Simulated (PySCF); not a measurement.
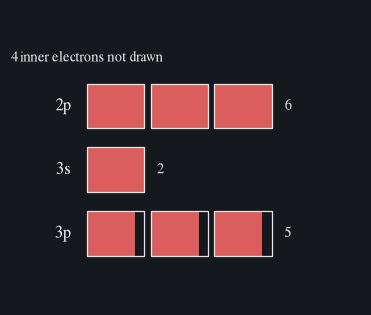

*The outer shells of the nominal configuration: a box for each of the 2l + 1 orbitals, shaded by the share of the shell that is filled, with the electron count at the right.*

## Atomic calculation, with input and output: Ar⁺

- system: Ar⁺, configuration 1s2 2s2 2p6 3s2 3p5, multiplicity 2.
- method: unrestricted TPSSh, aug-cc-pCVTZ-DK, spin-free X2C-1e, Gaussian nucleus (PySCF)

**Input**
```python
from pyscf import gto, scf, dft, mp, cc
import basis_set_exchange as bse
mol = gto.M(atom="Ar 0 0 0", charge=1, spin=1, symmetry="D2h",
            basis=gto.basis.parse(bse.get_basis("aug-cc-pCVTZ-DK", elements=["Ar"], fmt="nwchem")),
            nucmod="G")
mf = dft.UKS(mol, xc="TPSSH").sfx2c1e()
mf.irrep_nelec = {'Ag': (3, 3), 'B1u': (2, 2), 'B2u': (2, 2), 'B3u': (2, 1)}
mf.kernel()
```

The script is an equivalent of what the driver set up; the driver started from orbitals of its own, so the log can be shorter than this script's would be, and it computed the properties (radii, ⟨L²⟩, response) afterwards. It held the occupations shell by shell, which the script's counts by irreducible representation don't always enforce.

Hardware: 1 CPU thread, shared host.

**Output (extracts)**
```
damping factor = 0
level_shift factor = 0
DIIS = <class 'pyscf.scf.diis.CDIIS'>
diis_start_cycle = 1
diis_space = 10
diis_damp = 0
SCF conv_tol = 1e-09
SCF conv_tol_grad = None
number electrons alpha = 9  beta = 8
XC functionals = TPSSH
    V. N. Staroverov, G. E. Scuseria, J. Tao, and J. P. Perdew.,  J. Chem. Phys. 119, 12129 (2003)
cycle= 1 E= -528.800901190481  delta_E= -0.00867  |g|= 0.0191  |ddm|= 0.176
cycle= 2 E= -528.801039250583  delta_E= -0.000138  |g|= 0.0071  |ddm|= 0.0245
cycle= 3 E= -528.801053283128  delta_E= -1.4e-05  |g|= 0.00269  |ddm|= 0.00827
cycle= 4 E= -528.801054600898  delta_E= -1.32e-06  |g|= 0.000257  |ddm|= 0.00165
cycle= 5 E= -528.801054628828  delta_E= -2.79e-08  |g|= 2.23e-05  |ddm|= 0.000294
cycle= 6 E= -528.801054628992  delta_E= -1.64e-10  |g|= 1.56e-06  |ddm|= 2.54e-05
converged SCF energy = -528.801054628992  <S^2> = 0.75377851  2S+1 = 2.0037749
```

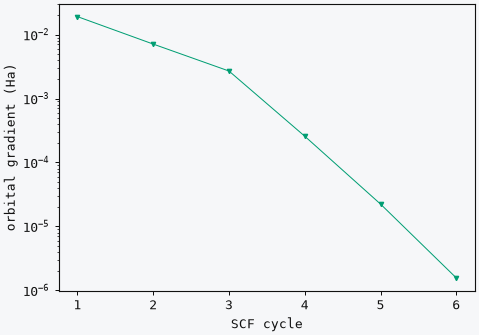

*Convergence: orbital gradient against the SCF cycle.*

The residual falls at every step. It goes from 0.019 to 1.6×10⁻⁶ in 6 steps.

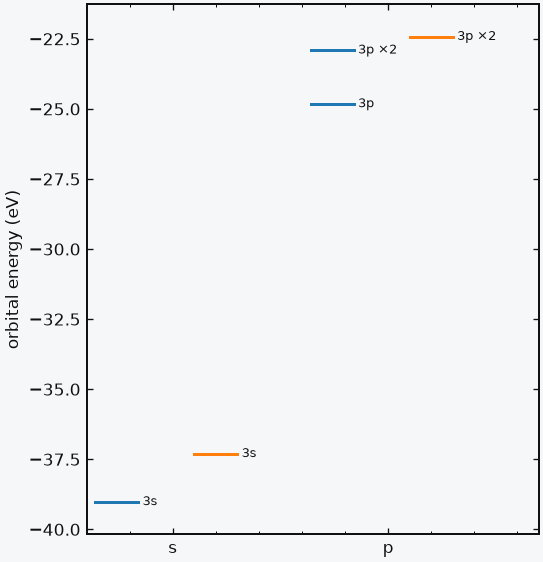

*Orbital energies of the mean field, from the top down to −39.0 eV, by angular momentum, α spin at the left of each column and β at the right; ×n counts the orbitals under one label.*

The highest filled orbital is 3p β at −22.4 eV, the lowest empty one p β at −20.3 eV.

**Summary**

- outcome: converged
- total energy: −528.801055 hartree
- ⟨S²⟩: 0.754
- ⟨L²⟩: 2.02
- SCF iterations: 6
- CPU time: 0.58 s (integrals apart)
